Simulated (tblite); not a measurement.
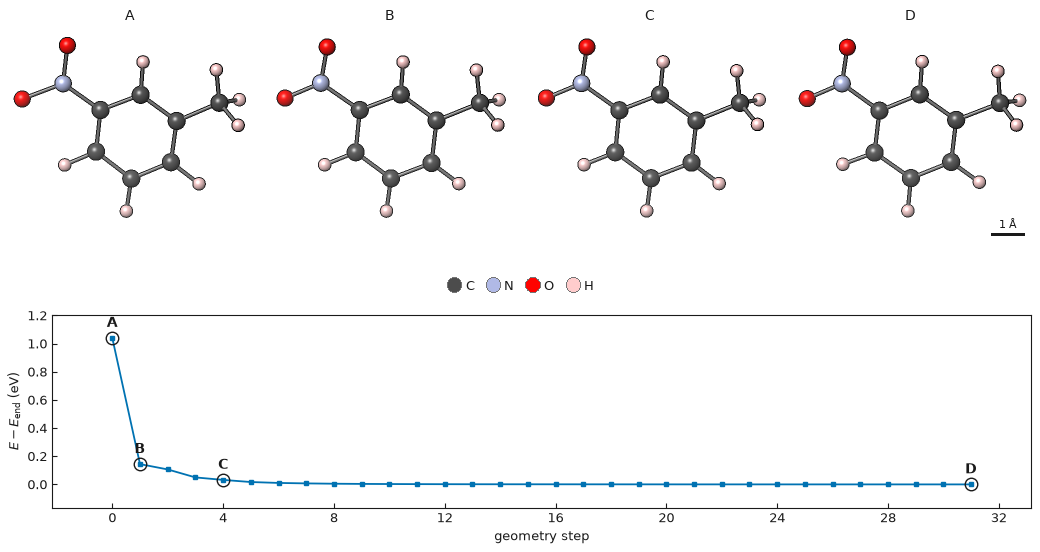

Frames of a relaxation of C7H7NO2, marked on the history of the run. Style: ball-and-stick. Shown at a tilt.

All numbers below come from GFN2-xTB geometry optimisation, gas phase in tblite. 

What happens along the run?

Answer. An O atom moves most after the best rigid fit: 0.16 Å. Largest moves by element: O 0.16 Å, H 0.08 Å, C 0.05 Å, N 0.03 Å. Near-neighbour distances that change, for instance: N–O 1.394 → 1.213 Å, N–O 1.268 → 1.213 Å, C–H 1.131 → 1.090 Å, C–H 1.107 → 1.080 Å. Bond angles that change, for instance: H–C–H 114.4° → 108.9°, C–C–H 116.4° → 121.8°, O–N–O 119.9° → 124.5°. The energy falls by 1.040 eV in 31 geometry steps. From step 0 to 1: an O atom moves most (0.10 Å), energy −0.896 eV. From step 1 to 4: an O atom moves most (0.04 Å), energy −0.112 eV. From step 4 to 31: an H atom moves most (0.05 Å), energy −0.032 eV.

| step | E − E(0), eV |
| --- | --- |
| 0 | 0.0000 |
| 1 | -0.8962 |
| 2 | -0.9339 |
| 3 | -0.9906 |
| 4 | -1.0083 |
| 5 | -1.0234 |
| 6 | -1.0299 |
| 7 | -1.0332 |
| 8 | -1.0354 |
| 9 | -1.0368 |
| 10 | -1.0377 |
| 11 | -1.0383 |
| 12 | -1.0388 |
| 13 | -1.0391 |
| 14 | -1.0393 |
| 16 | -1.0395 |
| 17 | -1.0397 |
| 18 | -1.0398 |
| 19 | -1.0399 |
| 20 | -1.0400 |
| 21 | -1.0401 |
| 22 | -1.0401 |
| 23 | -1.0402 |
| 24 | -1.0402 |
| 25 | -1.0402 |
| 27 | -1.0403 |
| 28 | -1.0403 |
| 29 | -1.0403 |
| 30 | -1.0403 |
| 31 | -1.0403 |
